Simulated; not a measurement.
Input file:

```
crystal:
  periodic: [false, false, false]
  atoms:
    - {symbol: Ge, position_ang: [0.266145, 1.797079, 1.190918]}
    - {symbol: H, position_ang: [0.373148, 1.804747, 2.721782]}
    - {symbol: H, position_ang: [1.575687, 2.263190, 0.536757]}
    - {symbol: H, position_ang: [-0.870072, 2.754675, 0.749612]}
    - {symbol: N, position_ang: [0.009668, 0.046184, 0.688889]}
    - {symbol: C, position_ang: [-0.167381, -0.280247, -0.719196]}
    - {symbol: C, position_ang: [-0.022122, -1.776148, -0.961011]}
    - {symbol: H, position_ang: [-0.666715, -0.444211, 1.273740]}
    - {symbol: H, position_ang: [-1.142331, 0.064012, -1.132995]}
    - {symbol: H, position_ang: [0.608568, 0.259036, -1.293730]}
    - {symbol: H, position_ang: [0.958587, -2.130229, -0.607067]}
    - {symbol: H, position_ang: [-0.123194, -2.019046, -2.030626]}
    - {symbol: H, position_ang: [-0.799987, -2.339062, -0.417073]}
basis:
  gaussian: {orbitals: def2-TZVP, initial_orbitals: start.molden}
hamiltonian: {xc: pbe0, dispersion: d4}
scf: {omitted_lower_state_checks: [starts]}
output: {forces: true, orbitals: {seedname: orbitals}}
```

Launched as:

```sh
dft run in.yaml --threads 4 --pin off --events-out ev --progress --plain --max-ram 3916MiB
```

Geometry: r2SCAN-D4/def2-SVP.

Method: RKS PBE0-D4/def2-TZVP.

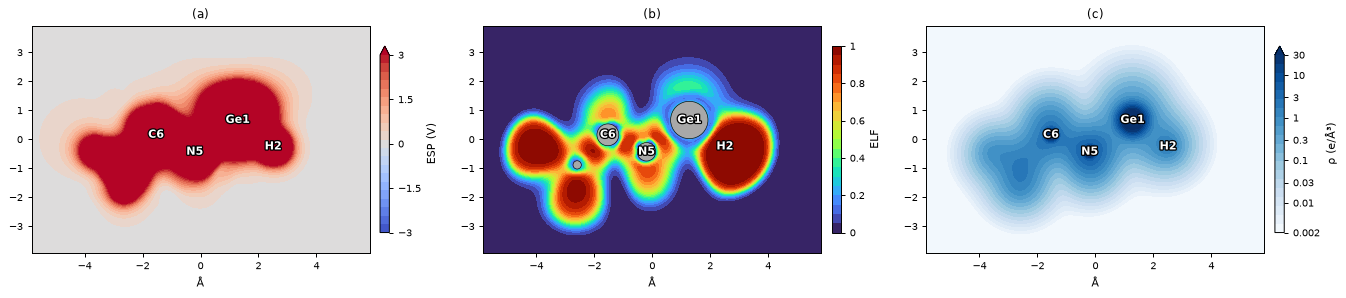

C2H9GeN (GeH3(NHEt)). (a) electrostatic potential; (b) electron localisation function; (c) electron density on the plane of atoms Ge1, N5 and C6. Grey discs cover the atomic cores in the ELF map.

### Interpret the plot.

The plane passes through Ge, H, N and C nuclei.
C–N (1.46 Å): ρ is about 1.9 e/Å³ halfway; the ELF peaks at about 0.90 between the atoms; a covalent bond.
Ge–N (1.84 Å): ρ at the midpoint is about 0.97 e/Å³; the ELF peaks at about 0.90 in the valence shell of N, 0.7 Å from its nucleus, and is about 0.45 at the midpoint.
Ge–H (1.53 Å): ρ is about 1.1 e/Å³ halfway; the ELF climbs to about 1 towards the hydrogen.
The potential has no marked negative region in this plane.

Run time: the PBE0-D4/def2-TZVP single point behind this (13 atoms in its input) took 1.9 s of wall time on 4 threads of Intel Xeon 6975P-C. The host was shared, and the program was a development build.
